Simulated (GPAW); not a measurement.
# Settings that the conductance of CO in line between two Cr chains needs, part 2 of 5

How do the numerical settings move the conductance of CO in line between two Cr chains?

GPAW 26.7.0; GPAW LCAO, PAW setups; Landauer transmission from Green's functions with principal layers (ASE), zero bias.

So far, conductance (G₀): step 2 (the reference run) 0.993; step 3 (8 atoms, SCF mesh 1×1×5) 1.02.

### Step 4. Varying the lead periods between scatterer and principal layer, 10 atoms: buffer = 1

System of this step: CO in line between two Cr chains. The cell holds 10 atoms: 8 Cr, 1 C and 1 O. Cell: a = 9.000 Å, b = 9.000 Å, c = 21.370 Å, α = 90.0°, β = 90.0°, γ = 90.0°. Regions: left lead, 4 atoms (4 Cr); channel, 2 atoms (1 C and 1 O); right lead, 4 atoms (4 Cr). Vacuum lies along a and b. The structure is stacked along c, and the current runs across the ab planes.

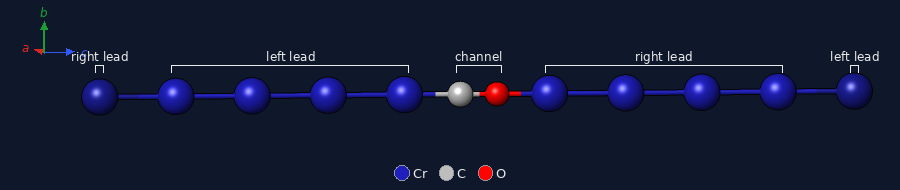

The cell of this step (chromium blue, carbon light grey, oxygen red). Some periodic images of atoms are drawn too.

The input, run.py:

```python
import json
import numpy as np
from ase import Atoms
from ase.transport.calculators import TransportCalculator
from gpaw import GPAW, FermiDirac
from gpaw.lcao.tools import get_lcao_hamiltonian
from scipy.linalg import eigh

# The junction with lead layers at both ends, along the third cell vector
device = Atoms(
    ['Cr', 'Cr', 'Cr', 'Cr', 'C', 'O', 'Cr', 'Cr', 'Cr', 'Cr'],
    positions=[
        [4.50000, 4.50000, 1.20000],
        [4.50000, 4.50000, 3.60000],
        [4.50000, 4.50000, 6.00000],
        [4.50000, 4.50000, 8.40000],
        [4.50000, 4.50000, 10.15990],
        [4.50000, 4.50000, 11.31990],
        [4.50000, 4.50000, 12.96970],
        [4.50000, 4.50000, 15.36970],
        [4.50000, 4.50000, 17.76970],
        [4.50000, 4.50000, 20.16970]],
    cell=[[9.0, 0.0, 0.0], [0.0, 9.0, 0.0], [0.0, 0.0, 21.3697]],
    pbc=True,
    magmoms=[4.0, 4.0, 4.0, 4.0, 0.0, 0.0, 4.0, 4.0, 4.0, 4.0])

# One principal layer of the lead: the first 3 atoms of the device
lead = Atoms(
    ['Cr', 'Cr', 'Cr'],
    positions=[
        [4.50000, 4.50000, 1.20000],
        [4.50000, 4.50000, 3.60000],
        [4.50000, 4.50000, 6.00000]],
    cell=[[9.0, 0.0, 0.0], [0.0, 9.0, 0.0], [0.0, 0.0, 7.2]],
    pbc=True,
    magmoms=[4.0, 4.0, 4.0])

settings = dict(mode='lcao', basis='szp(dzp)', xc='LDA', h=0.18,
                occupations=FermiDirac(0.1), maxiter=250,
                mixer=dict(beta=0.05, nmaxold=8, weight=100.0),
                convergence=dict(density=0.0001))
energies = np.arange(-2, 2 + 1e-9, 0.05)
eta = 0.0001
n1, n2 = 1, 1
# k and -k transmit alike, so half of the mesh across the current serves
mesh = [(i, j) for i in range(n1) for j in range(n2) if (i, j) <= (-i % n1, -j % n2)]
weights = np.array([1 if (i, j) == (-i % n1, -j % n2) else 2 for i, j in mesh]) / (n1 * n2)

# [... helper functions left out ...]
fermi_lead = ground_state(lead, (1, 1, 16), 'lead.txt')
fermi_device = ground_state(device, (1, 1, 4), 'device.txt')
# [... loop over the mesh left out, but for ...]
        # Shift the lead onto the potential of the device's first layer
        shift = ((H[:, 0, 0] - H0[:, 0, 0]) / S0[0, 0]).real.mean()
# [...]
kT = 8.617333e-5 * 300
bias = [0.1, 0.2, 0.5, 1.0, 1.5, 2.0]
# [... integrals and printing left out ...]
```

Launch:

```bash
$ OMP_NUM_THREADS=1 OPENBLAS_NUM_THREADS=2 python run.py
```

What it wrote:

```text
basis functions: device 90, principal layer 27
Fermi level: lead -2.3188 eV, device -2.6152 eV; lead shifted by 0.0843 eV
largest coupling past the next layer 1.76e-05 eV, largest misfit of the first layer 0.161 eV
  E-E_F (eV)   T up        T down      [channel counts left out]
    -2.000    1.3176e+00  3.4899e-03
    -1.950    1.3968e+00  3.8985e-03
    -1.900    1.4681e+00  4.2782e-03
    -1.850    1.5341e+00  4.6324e-03
    -1.800    1.5966e+00  4.9640e-03
    -1.750    1.6568e+00  5.2757e-03
    -1.700    1.7145e+00  5.5702e-03
    -1.650    1.7693e+00  5.8495e-03
    -1.600    1.8203e+00  6.1160e-03
    -1.550    1.8664e+00  6.3716e-03
    -1.500    1.9067e+00  6.6181e-03
    -1.450    1.9408e+00  6.8570e-03
    -1.400    1.9686e+00  7.0897e-03
    -1.350    1.9905e+00  7.3176e-03
    -1.300    2.0071e+00  7.5378e-03
    -1.250    2.0193e+00  7.7614e-03
[...]
1.650    8.9043e-02  1.8318e+00
     1.700    8.9000e-02  1.8413e+00
     1.750    8.8922e-02  1.8492e+00
     1.800    8.8807e-02  1.8555e+00
     1.850    8.8655e-02  1.8601e+00
     1.900    8.8464e-02  1.8628e+00
     1.950    8.8234e-02  1.8637e+00
     2.000    8.7964e-02  1.8627e+00
conductance at 300 K: 1.0009 G0 a cell; thermopower 0.1921 uV/K
current from the zero-bias T(E) at 0.1 V: 7.772 uA
current from the zero-bias T(E) at 0.2 V: 15.635 uA
current from the zero-bias T(E) at 0.5 V: 37.584 uA
current from the zero-bias T(E) at 1.0 V: 64.486 uA
current from the zero-bias T(E) at 1.5 V: 95.169 uA
current from the zero-bias T(E) at 2.0 V: 129.13 uA
```

Elapsed: 2.3 min, on 2 threads of Intel Xeon Platinum 8559C (Emerald Rapids), shared host; peak memory 1.4 GiB.

This step gave:

| Item | Value |
| --- | --- |
| conductance | 1.001 G₀ |
| largest misfit of the first principal layer | 0.1608 eV |
| shift that aligns the lead | 0.08425 eV |
| basis functions of the junction | 90 |
| transmission at the Fermi level, spin up | 1.979 |
| transmission at the Fermi level, spin down | 0.008204 |

Each spin. Table of transmission, zone mean by energy, zero at the Fermi level:

```
energy (eV)  T, spin up  T, spin down
     -2.000        1.32       0.00349
     -1.800        1.60       0.00496
     -1.600        1.82       0.00612
     -1.400        1.97       0.00709
     -1.200        2.03       0.00798
     -1.000        2.04       0.00882
     -0.800        2.05       0.00959
     -0.600        2.05        0.0102
     -0.400        2.04        0.0104
     -0.200        1.98       0.00983
     -0.150        2.19       0.00955
      0.000        1.98       0.00820
      0.200        1.95       0.00504
      0.400      0.0876         0.890
      0.600      0.0863         0.976
      0.800      0.0865          1.26
      1.000      0.0873          1.53
      1.200      0.0881          1.68
      1.400      0.0888          1.77
      1.600      0.0891          1.82
      1.800      0.0888          1.86
      2.000      0.0880          1.86
```

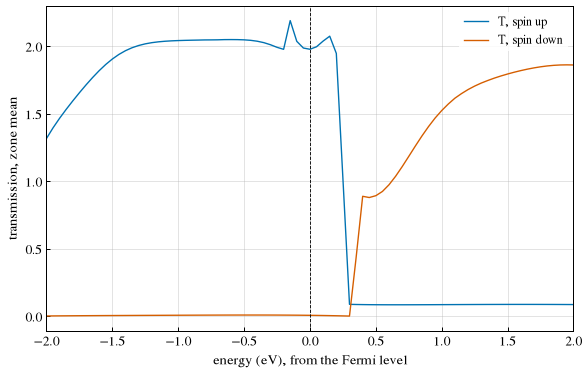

Transmission, zone mean, plotted against energy.

Not self-consistent under bias; the bias window is split evenly. Current through one cell, from the zero-bias transmission against bias:

```
bias (V)  current through one cell, from the zero-bias transmission (μA)
   0.100                                                            7.77
   0.200                                                            15.6
   0.500                                                            37.6
   1.000                                                            64.5
   1.500                                                            95.2
   2.000                                                             129
```

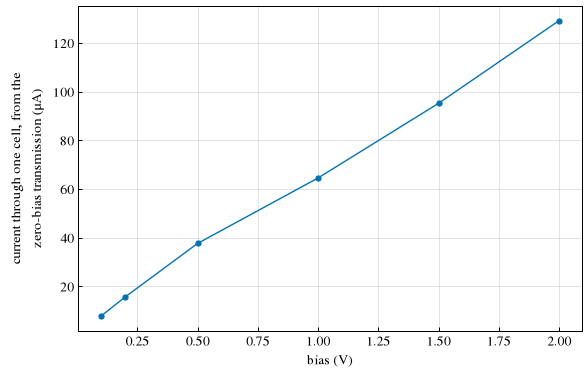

Current through one cell, from the zero-bias transmission, plotted against bias.

Site moment by atom:

```
atom  site moment (μB)
 Cr1              3.88
 Cr2              3.88
 Cr3              3.77
 Cr4              2.80
  C5             -0.09
  O6             -0.02
 Cr7              3.25
 Cr8              3.81
 Cr9              3.88
Cr10              3.88
```

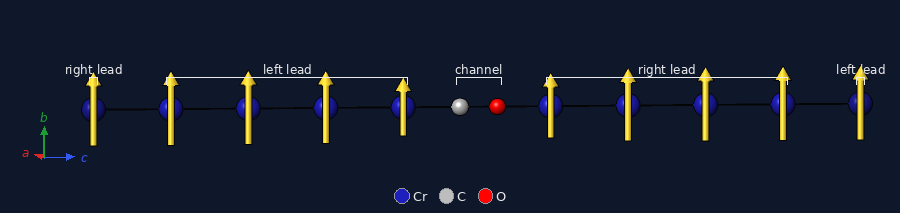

Site moment as arrows, the longest 3.88 μB. Up and down stand for the sign. Arrows give size and sign along the axis of quantisation, drawn up and down the page. Some periodic images of atoms are drawn too.

The conductance, 1.00 G₀, lies 0.8 % above that of the base run. Couplings past the next layer reach 1.8e-5 eV, small enough to drop; the matrix elements of the cell's first layer differ from the bulk lead's by up to 0.16 eV. That layer keeps its own values in the calculation, and only beyond it is the lead taken as perfect.

### Step 5. Lead periods between scatterer and principal layer, 16 atoms: buffer = 4

System of this step: CO in line between two Cr chains. The cell holds 16 atoms: 14 Cr, 1 C and 1 O. Cell: a = 9.000 Å, b = 9.000 Å, c = 35.770 Å, α = 90.0°, β = 90.0°, γ = 90.0°. Regions: left lead, 7 atoms (7 Cr); channel, 2 atoms (1 C and 1 O); right lead, 7 atoms (7 Cr). Vacuum lies along a and b. The structure is stacked along c, and the current runs across the ab planes.

run.py, as its differences from that of step 4:

```diff
@@ -10,3 +10,3 @@
 device = Atoms(
-    ['Cr', 'Cr', 'Cr', 'Cr', 'C', 'O', 'Cr', 'Cr', 'Cr', 'Cr'],
+    ['Cr', 'Cr', 'Cr', 'Cr', 'Cr', 'Cr', 'Cr', 'C', 'O', 'Cr', 'Cr', 'Cr', 'Cr', 'Cr', 'Cr', 'Cr'],
     positions=[
@@ -16,11 +16,17 @@
         [4.50000, 4.50000, 8.40000],
-        [4.50000, 4.50000, 10.15990],
-        [4.50000, 4.50000, 11.31990],
-        [4.50000, 4.50000, 12.96970],
-        [4.50000, 4.50000, 15.36970],
-        [4.50000, 4.50000, 17.76970],
-        [4.50000, 4.50000, 20.16970]],
-    cell=[[9.0, 0.0, 0.0], [0.0, 9.0, 0.0], [0.0, 0.0, 21.3697]],
+        [4.50000, 4.50000, 10.80000],
+        [4.50000, 4.50000, 13.20000],
+        [4.50000, 4.50000, 15.60000],
+        [4.50000, 4.50000, 17.35990],
+        [4.50000, 4.50000, 18.51990],
+        [4.50000, 4.50000, 20.16970],
+        [4.50000, 4.50000, 22.56970],
+        [4.50000, 4.50000, 24.96970],
+        [4.50000, 4.50000, 27.36970],
+        [4.50000, 4.50000, 29.76970],
+        [4.50000, 4.50000, 32.16970],
+        [4.50000, 4.50000, 34.56970]],
+    cell=[[9.0, 0.0, 0.0], [0.0, 9.0, 0.0], [0.0, 0.0, 35.7697]],
     pbc=True,
-    magmoms=[4.0, 4.0, 4.0, 4.0, 0.0, 0.0, 4.0, 4.0, 4.0, 4.0])
+    magmoms=[4.0, 4.0, 4.0, 4.0, 4.0, 4.0, 4.0, 0.0, 0.0, 4.0, 4.0, 4.0, 4.0, 4.0, 4.0, 4.0])
 
@@ -50,3 +56,3 @@
 fermi_lead = ground_state(lead, (1, 1, 16), 'lead.txt')
-fermi_device = ground_state(device, (1, 1, 4), 'device.txt')
+fermi_device = ground_state(device, (1, 1, 2), 'device.txt')
 # [... loop over the mesh left out, but for ...]
```

What it wrote:

```text
basis functions: device 144, principal layer 27
Fermi level: lead -2.3188 eV, device -2.5051 eV; lead shifted by 0.0404 eV
largest coupling past the next layer 1.76e-05 eV, largest misfit of the first layer 0.044 eV
  E-E_F (eV)   T up        T down      [channel counts left out]
    -2.000    1.2804e+00  4.0475e-03
    -1.950    1.4183e+00  4.8223e-03
    -1.900    1.5539e+00  5.5029e-03
[...]
1.950    8.4120e-02  1.8685e+00
     2.000    8.4137e-02  1.8669e+00
conductance at 300 K: 0.98694 G0 a cell; thermopower 6.615 uV/K
current from the zero-bias T(E) at 0.1 V: 7.6368 uA
current from the zero-bias T(E) at 0.2 V: 15.233 uA
current from the zero-bias T(E) at 0.5 V: 35.337 uA
current from the zero-bias T(E) at 1.0 V: 60.624 uA
current from the zero-bias T(E) at 1.5 V: 92.533 uA
current from the zero-bias T(E) at 2.0 V: 126.52 uA
```

The job ended after 4.8 min (2 threads; peak memory 2.1 GiB).

Each spin. Transmission, zone mean against energy, zero at the Fermi level:

```
energy (eV)  T, spin up  T, spin down
    -2.0000        1.28       0.00405
    -1.7500        1.83       0.00665
    -1.5000        1.91       0.00688
    -1.2500        1.99       0.00752
    -1.0000        2.04       0.00908
    -0.7500        2.05        0.0107
    -0.5000        2.05        0.0111
    -0.2500        2.02        0.0101
    -0.1500        2.25       0.00927
     0.0000        1.98       0.00771
     0.2000        2.05       0.00461
     0.2500      0.0938       0.00358
     0.5000      0.0893          1.02
     0.7500      0.0877          1.21
     1.0000      0.0864          1.52
     1.2500      0.0853          1.69
     1.5000      0.0844          1.83
     1.7500      0.0841          1.87
     2.0000      0.0841          1.87
```

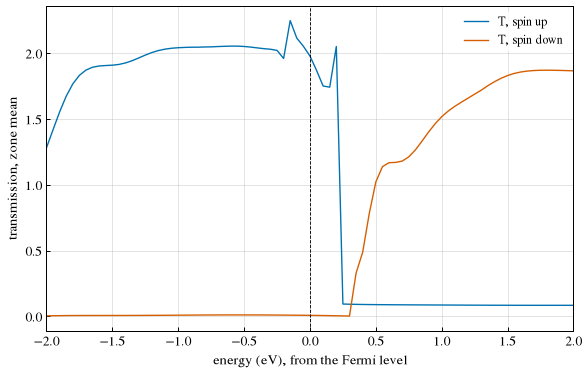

Transmission, zone mean, plotted against energy.

The conductance, 0.987 G₀, lies 0.6 % below that of the base run. Couplings past the next layer reach 1.8e-5 eV, small enough to drop; the matrix elements of the cell's first layer differ from the bulk lead's by up to 0.044 eV. That layer keeps its own values in the calculation, and only beyond it is the lead taken as perfect.

### Step 6. Varying the lead periods between scatterer and principal layer, 20 atoms: buffer = 6

System of this step: CO in line between two Cr chains. The cell holds 20 atoms: 18 Cr, 1 C and 1 O. Cell: a = 9.000 Å, b = 9.000 Å, c = 45.370 Å, α = 90.0°, β = 90.0°, γ = 90.0°. Regions: left lead, 9 atoms (9 Cr); channel, 2 atoms (1 C and 1 O); right lead, 9 atoms (9 Cr). Vacuum lies along a and b. The structure is stacked along c, and the current runs across the ab planes.

run.py, as its differences from that of step 5:

```diff
@@ -10,3 +10,3 @@
 device = Atoms(
-    ['Cr', 'Cr', 'Cr', 'Cr', 'Cr', 'Cr', 'Cr', 'C', 'O', 'Cr', 'Cr', 'Cr', 'Cr', 'Cr', 'Cr', 'Cr'],
+    ['Cr', 'Cr', 'Cr', 'Cr', 'Cr', 'Cr', 'Cr', 'Cr', 'Cr', 'C', 'O', 'Cr', 'Cr', 'Cr', 'Cr', 'Cr', 'Cr', 'Cr', 'Cr', 'Cr'],
     positions=[
@@ -19,6 +19,6 @@
         [4.50000, 4.50000, 15.60000],
-        [4.50000, 4.50000, 17.35990],
-        [4.50000, 4.50000, 18.51990],
-        [4.50000, 4.50000, 20.16970],
-        [4.50000, 4.50000, 22.56970],
+        [4.50000, 4.50000, 18.00000],
+        [4.50000, 4.50000, 20.40000],
+        [4.50000, 4.50000, 22.15990],
+        [4.50000, 4.50000, 23.31990],
         [4.50000, 4.50000, 24.96970],
@@ -27,6 +27,10 @@
         [4.50000, 4.50000, 32.16970],
-        [4.50000, 4.50000, 34.56970]],
-    cell=[[9.0, 0.0, 0.0], [0.0, 9.0, 0.0], [0.0, 0.0, 35.7697]],
+        [4.50000, 4.50000, 34.56970],
+        [4.50000, 4.50000, 36.96970],
+        [4.50000, 4.50000, 39.36970],
+        [4.50000, 4.50000, 41.76970],
+        [4.50000, 4.50000, 44.16970]],
+    cell=[[9.0, 0.0, 0.0], [0.0, 9.0, 0.0], [0.0, 0.0, 45.3697]],
     pbc=True,
-    magmoms=[4.0, 4.0, 4.0, 4.0, 4.0, 4.0, 4.0, 0.0, 0.0, 4.0, 4.0, 4.0, 4.0, 4.0, 4.0, 4.0])
+    magmoms=[4.0, 4.0, 4.0, 4.0, 4.0, 4.0, 4.0, 4.0, 4.0, 0.0, 0.0, 4.0, 4.0, 4.0, 4.0, 4.0, 4.0, 4.0, 4.0, 4.0])
```

What it wrote:

```text
basis functions: device 180, principal layer 27
Fermi level: lead -2.3188 eV, device -2.4577 eV; lead shifted by 0.0124 eV
largest coupling past the next layer 1.76e-05 eV, largest misfit of the first layer 0.024 eV
  E-E_F (eV)   T up        T down      [channel counts left out]
    -2.000    1.3190e+00  3.9536e-03
    -1.950    1.4428e+00  4.6712e-03
    -1.900    1.5668e+00  5.3632e-03
[...]
1.950    8.6811e-02  1.8702e+00
     2.000    8.6570e-02  1.8685e+00
conductance at 300 K: 1.0132 G0 a cell; thermopower 5.018 uV/K
current from the zero-bias T(E) at 0.1 V: 7.8265 uA
current from the zero-bias T(E) at 0.2 V: 15.485 uA
current from the zero-bias T(E) at 0.5 V: 33.355 uA
current from the zero-bias T(E) at 1.0 V: 58.98 uA
current from the zero-bias T(E) at 1.5 V: 90.766 uA
current from the zero-bias T(E) at 2.0 V: 124.74 uA
```

Elapsed: 6.9 min, on 2 threads; peak memory 2.5 GiB.

The conductance, 1.01 G₀, lies 2.1 % above that of the base run. Couplings past the next layer reach 1.8e-5 eV, small enough to drop; the matrix elements of the cell's first layer differ from the bulk lead's by up to 0.024 eV. That layer keeps its own values in the calculation, and only beyond it is the lead taken as perfect.

### Step 7. Convergence in the lead periods between scatterer and principal layer

The runs and the base run on one axis.

This step: convergence of the conductance (GPAW 26.7.0).

Table of conductance by lead periods between scatterer and principal layer:

```
lead periods between scatterer and principal layer  conductance (G₀)
                                              0.00              1.02
                                              1.00              1.00
                                              2.00             0.993
                                              4.00             0.987
                                              6.00              1.01
```

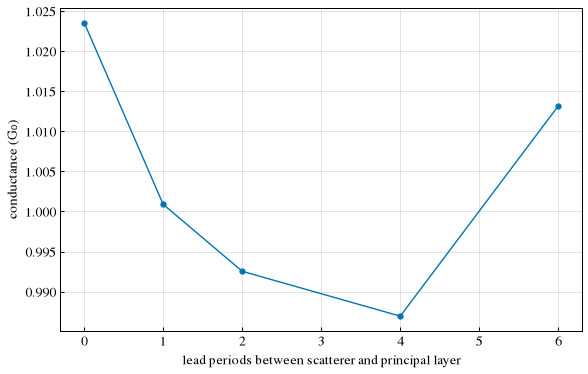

Conductance against lead periods between scatterer and principal layer.

(Part 2 of 5 ends here.)

[Logs are printed without paths, hosts, clocks, repeated set-up lines and the standing remarks that a program may print on its own settings, such as how far it seeks lower states.]

[Hosts, paths, dates, database ids (printed as entryN), source tags and the programs' standing remarks are cut or masked in the printed files.]
